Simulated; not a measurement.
# Layer-resolved density of states of 2H-MoTe₂ monolayer

The density of states of 2H-MoTe₂ monolayer, projected onto the atoms of each layer (PBE-D3(BJ), 36 × 36 k-points in the plane). Symbols along the top name the layers, the dashed line is the valence edge. The brightest or darkest 1 % of values share one colour.

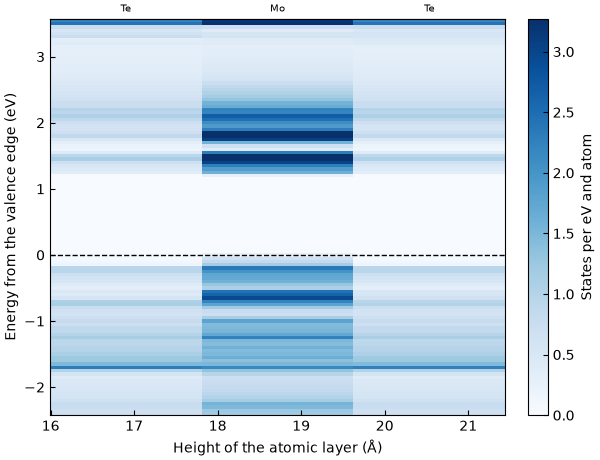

On this mesh of k-points the gap is 1.19 eV, and no layer has states in it. In the top 1 eV of the valence band the Mo layer at 18.7 Å has the most states per atom (1.45 per eV), in the lowest 1 eV of the conduction band the Mo layer at 18.7 Å (2.45). Spin–orbit coupling is left out.

Values given without a source come from calculations.

The run (SCF, bands and DOS, PBE-D3(BJ), Te2Mo, 3 atoms, k-mesh 36×36×1, cutoff 420 eV) took 48 s on 4 threads of Arm Neoverse V2, shared host.
